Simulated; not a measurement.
## Electronic structure of BClH3NSi in real space

```yaml
atoms:
  - { symbol: B, position_ang: [-0.7564, 1.3583, 0.2607] }
  - { symbol: N, position_ang: [-0.0954, 0.1547, 0.1194] }
  - { symbol: Si, position_ang: [0.6612, -1.2131, -0.0935] }
  - { symbol: Cl, position_ang: [1.2433, -1.9337, -1.9182] }
  - { symbol: H, position_ang: [-1.9685, 1.4000, 0.2090] }
  - { symbol: H, position_ang: [-0.1303, 2.3814, 0.4474] }
  - { symbol: H, position_ang: [1.0462, -2.1475, 0.9751] }
```

Method: RKS B3LYP-D4/def2-SVP.

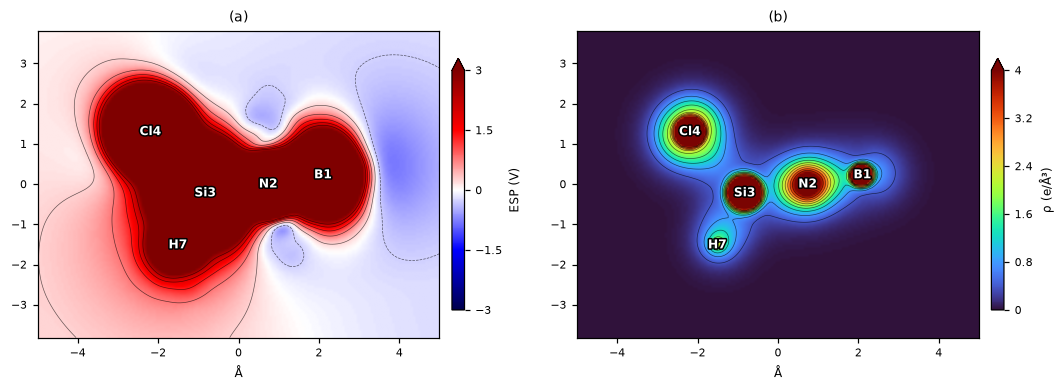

Figure 1. (a) molecular electrostatic potential; (b) total electron density on the plane of atoms Cl4, Si3 and H7.

> What do the fields say about this system?

The plane passes through B, N, Si, Cl and H nuclei.
B–N (1.38 Å): the density is about 2 e/Å³ at the midpoint.
Si–N (1.58 Å): ρ at the midpoint is about 1.3 e/Å³.
Si–Cl (2.05 Å): ρ is about 0.87 e/Å³ halfway.
Si–H (1.47 Å): ρ is about 0.81 e/Å³ halfway.
In this plane, outside the dense part of the molecule, the potential is most negative (−0.8 V) near H5 and H6, which lies off the plane.

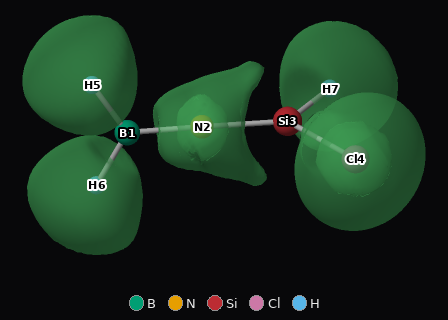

Figure 2. Isosurface of the electron localisation function at 0.75 (green), seen at an oblique angle. Only the valence region is drawn (cores and ρ < 0.01 e/Å³ removed).

> Describe the localisation domains.

The surface consists of three regions around hydrogen nuclei, one region on Cl in which the atom's valence shell and bonds are merged and one region on N in which the atom's valence shell and bonds are merged. Along the contacts the grid gives the following. B–N (1.38 Å): the ELF peaks at about 0.95 between the atoms: a polar covalent bond. Si–N (1.58 Å): the ELF peaks at about 0.90 between the atoms, as expected for a polar covalent bond.

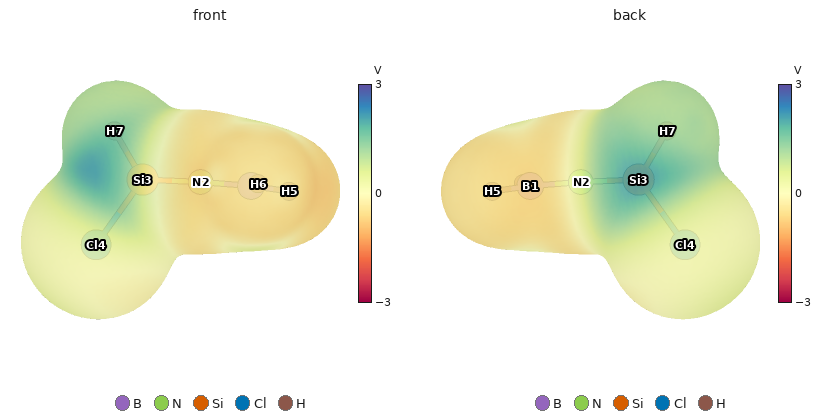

Figure 3. The molecular electrostatic potential painted on the density surface at 0.002 e/bohr³, seen from the front and from behind; red is negative and blue positive.

> Which sites attract a positive test charge, and which a negative one?

A positive charge is drawn to the negative regions and a negative charge to the positive ones. The most negative region (about −0.8 V) lies over H5, the most positive (about +2.1 V) over Si3.

Time and hardware: the B3LYP-D4/def2-SVP relaxation behind this (7 atoms in its input) needed 23 s on one thread (processor not recorded). The command was `dft run input.yaml --threads 1 --pin off --max-ram 2048MiB --backend cpu --events-out ev --progress --plain --runs-dir out`. The program was a development build.
